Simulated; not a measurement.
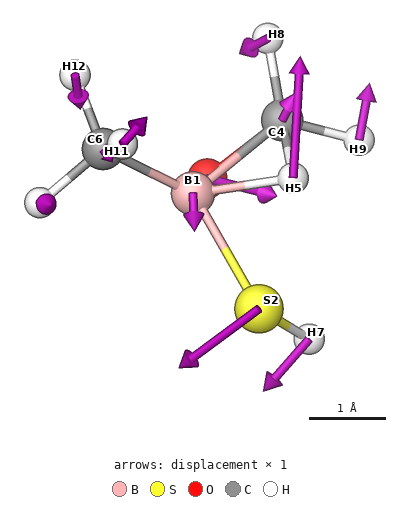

This is a relaxation of C2H7BOS (started from a transition state, displaced along its imaginary mode). The starting structure is drawn; purple arrows show the displacements, at their true length. The two geometries are superimposed by the best rigid fit.

A ball-and-stick model, seen at a tilt.

Theory: RKS PBE0-D4/def2-TZVP. Settings: force threshold 0.005 eV/Å; at most 200 steps.

> Describe the change and its energy.

Over 28 accepted moves (31 points after the start) the energy falls by 2.463 eV. Largest force component: 1.4 eV/Å at the start, 0.0024 eV/Å at the end. The line search rejected the trial steps at points 12, 14, 27 of the run, counted from 0. The largest move after the best rigid fit is that of an H atom, 1.62 Å. Largest moves by element: H 1.62 Å, S 1.45 Å, O 1.34 Å, B 0.55 Å, C 0.46 Å. Near-neighbour distances that change, for instance: H–S 1.838 → 4.443 Å, B–H 1.397 → 2.731 Å, B–C 1.696 → 2.417 Å, C–H 1.380 → 1.094 Å. Bonds break, among them: B–H (1.40 → 2.73 Å). Bond angles that change, for instance: B–O–C 73.7° → 121.6°, H–C–H 89.2° → 108.9°, H–C–H 125.5° → 108.8°. Among other motions, groups turn about B–O by about 100°, B–C by about 85°, C–O by about 40°. The run took 56 s on 8 threads of Arm Neoverse V1 (shared host).
